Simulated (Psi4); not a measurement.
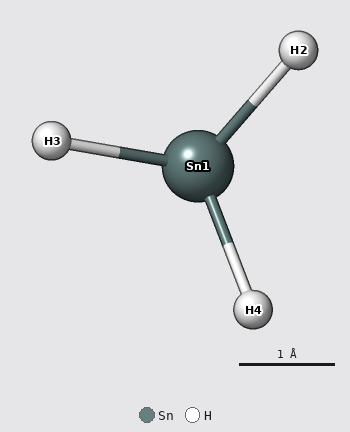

The structure (ball-and-stick view, seen on its broad side; atoms are numbered from 1 in the order of the input). Sticks mark near contacts. Bond lengths as drawn: H–Sn 1.71 Å.

# Run report: SnH$_{3}$, single-point calculation

SnH$_{3}$, multiplicity 2, computed with PBE0/def2-SVP, UKS, dispersion D4, core potentials def2 (Psi4 1.11).

## Input (job.py)
```python
import psi4

psi4.set_memory('1600 MB')
psi4.set_num_threads(1)
psi4.set_output_file('h3sn.out', False)

with open('h3sn.xyz') as f:
    atoms = ''.join(f.readlines()[2:])
m = psi4.geometry('0 2\n' + atoms + 'symmetry c1')

psi4.set_options(dict(basis='def2-SVP', reference='uks'))

energy_value = psi4.energy("pbe0-d4")
print('E =', round(energy_value, 9))
```

## File h3sn.xyz
```
4
H3Sn
Sn     0.751500    -0.290300     0.992300
H     -0.187600    -0.932800     2.265200
H      1.931000    -1.444200     0.553800
H      1.547900     1.109100     1.560100
```

Hardware: 1 thread of Intel Xeon @ 2.50GHz (Skylake/Cascade Lake), 96 GiB of memory available, shared host.

Run as:
```bash
python job.py
```

## The program's output
```
Psi4 1.11 release

   => Loading Basis Set <=

    Name: DEF2-SVP
    Role: ORBITAL
    Keyword: BASIS

    !!!  WARNING: ECP capability is in beta. Please check occupations closely.  !!!

   => PBE0-D4(BJ,EEQ)ATM: Empirical Dispersion <=

        a1 =       0.400856
        a2 =       5.029288
       alp =      16.000000
        s6 =       1.000000
        s8 =       1.200655
        s9 =       1.000000
        ga =       3.000000
        gc =       2.000000
        wf =       6.000000

         ---------------------------------------------------------
                                   SCF
                              UKS Reference
                        1 Threads,   1525 MiB Core
         ---------------------------------------------------------

  ==> Geometry <==

    Molecular point group: c1
    Full point group: C1

    Geometry (in Angstrom), charge = 0, multiplicity = 2:

       Center              X                  Y                   Z               Mass
    ------------   -----------------  -----------------  -----------------  -----------------
         SN          -0.008500363970     0.003254865448    -0.011496151966   119.902201630000
         H           -0.947600363970    -0.639245134552     1.261403848034     1.007825032230
         H            1.170999636030    -1.150645134552    -0.449996151966     1.007825032230
         H            0.787899636030     1.402654865448     0.556303848034     1.007825032230

  Running in c1 symmetry.

  Rotational constants: A =      3.42814  B =      3.42797  C =      2.17833 [cm^-1]
  Rotational constants: A = 102772.96183  B = 102767.97161  C =  65304.64830 [MHz]
  Nuclear repulsion =   21.029200025449043

  Charge       = 0
  Multiplicity = 2
  Electrons    = 25
  Nalpha       = 13
  Nbeta        = 12

  ==> Algorithm <==

  SCF Algorithm Type is DF.
  DIIS enabled.
  MOM disabled.
  Fractional occupation disabled.
  Guess Type is SAD.
  Energy threshold   = 1.00e-06
  Density threshold  = 1.00e-06
  Integral threshold = 1.00e-12

  ==> Primary Basis <==

  Basis Set: DEF2-SVP
    Blend: DEF2-SVP
    Number of shells: 19
    Number of basis functions: 41
    Number of Cartesian functions: 43
    Spherical Harmonics?: true
    Max angular momentum: 2

  Core potential: DEF2-SVP
    Number of shells: 4
    Number of ECP primitives: 18
    Number of ECP core electrons: 28
    Max angular momentum: 3

  ==> DFT Potential <==

   => LibXC <=

    Version 7.1.2

   => Composite Functional: PBE0-D4BJEEQATM <=

    PBE0-d4bjeeqatm Hyb-GGA Exchange-Correlation Functional

    Deriv               =              1
    GGA                 =           TRUE
    Meta                =          FALSE

    Exchange Hybrid     =           TRUE
    MP2 Hybrid          =          FALSE

   => Exchange Functionals <=

    0.7500   Perdew, Burke & Ernzerhof

   => Exact (HF) Exchange <=

    0.2500               HF

   => Correlation Functionals <=

    1.0000   Perdew, Burke & Ernzerhof

   => LibXC Density Thresholds  <==

    XC_HYB_GGA_XC_PBEH:  1.00E-15

   => Molecular Quadrature <=

    Radial Scheme          =       TREUTLER
    Pruning Scheme         =           NONE
    Nuclear Scheme         =       TREUTLER

    Blocking Scheme        =         OCTREE
    BS radius alpha        =              1
    Pruning alpha          =              1
    Radial Points          =             75
    Spherical Points       =            302
    Total Points           =          87054
    Total Blocks           =            696
    Max Points             =            255
    Max Functions          =             41
    Weights Tolerance      =       1.00E-15

   => Loading Basis Set <=

    Name: (DEF2-SVP AUX)
    Role: JKFIT
    Keyword: DF_BASIS_SCF

  ==> Integral Setup <==

  DFHelper Memory: AOs need 0.004 GiB; user supplied 1.018 GiB.
  SCF_SUBTYPE=INCORE selected. In-core MEM_DF algorithm will be used.
  Using in-core AOs.

  ==> MemDFJK: Density-Fitted J/K Matrices <==

    J tasked:                   Yes
    K tasked:                   Yes
    wK tasked:                   No
    Memory [MiB]:              1042
    Algorithm:                 Core
    Schwarz Cutoff:           1E-12
    Mask sparsity (%):       0.0000
    Fitting Condition:        1E-10

   => Auxiliary Basis Set <=

  Basis Set: (DEF2-SVP AUX)
    Blend: DEF2-UNIVERSAL-JKFIT
    Number of shells: 64
    Number of basis functions: 272
    Number of Cartesian functions: 369
    Spherical Harmonics?: true
    Max angular momentum: 5

  Cached 100.0% of DFT collocation blocks in 0.099 [GiB].

  Minimum eigenvalue in the overlap matrix is 2.5200518637E-02.
  Reciprocal condition number of the overlap matrix is 6.5994949774E-03.
    Using symmetric orthogonalization.

  ==> Pre-Iterations <==

  SCF Guess: Superposition of Atomic Densities via on-the-fly atomic UHF (no occupation information).

   -------------------------
    Irrep   Nso     Nmo
   -------------------------
     A         41      41
   -------------------------
    Total      41      41
   -------------------------

  ==> Iterations <==

                           Total Energy        Delta E     RMS |[F,P]|

   @DF-UKS iter SAD:  -214.65142789877859   -2.14651e+02   0.00000e+00
   @DF-UKS iter   1:  -215.98854352118542   -1.33712e+00   6.35995e-03 DIIS/ADIIS
   @DF-UKS iter   2:  -216.01840240859204   -2.98589e-02   4.56495e-03 DIIS/ADIIS
   @DF-UKS iter   3:  -216.03287499490730   -1.44726e-02   3.04398e-04 DIIS/ADIIS
   @DF-UKS iter   4:  -216.03297761262661   -1.02618e-04   7.16912e-05 DIIS
   @DF-UKS iter   5:  -216.03298615138036   -8.53875e-06   1.49265e-05 DIIS
   @DF-UKS iter   6:  -216.03298681130551   -6.59925e-07   3.72147e-06 DIIS
   @DF-UKS iter   7:  -216.03298687738967   -6.60842e-08   1.00940e-06 DIIS
   @DF-UKS iter   8:  -216.03298688128424   -3.89457e-09   3.11045e-07 DIIS
  Energy and wave function converged.

  ==> Post-Iterations <==

   Electrons on quadrature grid:
      Nalpha   =   12.9999986966 ; deviation = -1.303e-06
      Nbeta    =   11.9999989482 ; deviation = -1.052e-06
      Ntotal   =   24.9999976447 ; deviation = -2.355e-06

   @Spin Contamination Metric:   1.226686117E-03
   @S^2 Expected:                7.500000000E-01
   @S^2 Observed:                7.512266861E-01
   @S   Expected:                5.000000000E-01
   @S   Observed:                5.000000000E-01

    Orbital Energies [Eh]
    ---------------------

    Alpha Occupied:

       1A     -5.145211     2A     -3.480579     3A     -3.475649
       4A     -3.475649     5A     -1.043887     6A     -1.043887
       7A     -1.042848     8A     -1.038404     9A     -1.038404
      10A     -0.529441    11A     -0.339741    12A     -0.339734
      13A     -0.226863

    Alpha Virtual:

      14A      0.030891    15A      0.030896    16A      0.040545
      17A      0.157042    18A      0.219906    19A      0.219908
      20A      0.231510    21A      0.314271    22A      0.314273
      23A      0.401247    24A      0.447032    25A      0.447036
      26A      0.581595    27A      0.763749    28A      0.763758
      29A      1.373909    30A      1.442726    31A      1.442730
      32A      1.556782    33A      1.643500    34A      1.643525
      35A      1.763459    36A      1.925549    37A      1.925557
      38A     14.509328    39A     14.859601    40A     14.859625
      41A     51.753355

    Beta Occupied:

       1A     -5.142784     2A     -3.475638     3A     -3.474776
       4A     -3.474776     5A     -1.040351     6A     -1.040351
       7A     -1.036959     8A     -1.035408     9A     -1.035408
      10A     -0.507393    11A     -0.329282    12A     -0.329276

    Beta Virtual:

      13A     -0.112593    14A      0.048602    15A      0.048608
      16A      0.051778    17A      0.174094    18A      0.227628
      19A      0.227630    20A      0.263490    21A      0.337716
      22A      0.337718    23A      0.436073    24A      0.460960
      25A      0.460965    26A      0.590570    27A      0.776943
      28A      0.776952    29A      1.380170    30A      1.452026
      31A      1.452031    32A      1.565704    33A      1.652152
      34A      1.652177    35A      1.770745    36A      1.933921
      37A      1.933931    38A     14.519919    39A     14.862566
      40A     14.862590    41A     51.755391

    Final Occupation by Irrep:
              A
    DOCC [    12 ]
    SOCC [     1 ]
    NA   [    13 ]
    NB   [    12 ]

  @DF-UKS Final Energy:  -216.03298688128424

   => Energetics <=

    Nuclear Repulsion Energy =             21.0292000254490432
    One-Electron Energy =                -419.7922670986362732
    Two-Electron Energy =                 197.3188259462227450
    DFT Exchange-Correlation Energy =     -14.5875292501616833
    Empirical Dispersion Energy =          -0.0012165041580724
    VV10 Nonlocal Energy =                  0.0000000000000000
    Total Energy =                       -216.0329868812842449

  UHF NO Occupations:
  HONO-2 :   11  A 1.9999185
  HONO-1 :   12  A 1.9995663
  HONO-0 :   13  A 1.0000000
  LUNO+0 :   14  A 0.0004337
  LUNO+1 :   15  A 0.0000815
  LUNO+2 :   16  A 0.0000814
  LUNO+3 :   17  A 0.0000055

Computation Completed

Properties will be evaluated at   0.000000,   0.000000,   0.000000 [a0]

Properties computed using the SCF density matrix

 Multipole Moments:

 ------------------------------------------------------------------------------------
     Multipole            Electronic (a.u.)      Nuclear  (a.u.)        Total (a.u.)
 ------------------------------------------------------------------------------------

 L = 1.  Multiply by 2.5417464519 to convert [e a0] to [Debye]
 Dipole X            :         -1.6321157            1.5576841           -0.0744317
 Dipole Y            :          0.6249504           -0.5964512            0.0284993
 Dipole Z            :         -2.2073226            2.1066595           -0.1006631
 Magnitude           :                                                    0.1283952

 ------------------------------------------------------------------------------------

	total time  =          5 seconds =       0.08 minutes
```

## Standard output
```
E = -216.032986881
```

## Key numbers

- outcome: converged
- total energy: −216.032987 hartree
- dispersion energy: −0.001217 hartree
- basis functions: 41
- ⟨S²⟩: 0.751
- dipole moment: 0.33 D
- wall time: 6.6 s
- peak memory: 0.31 GiB
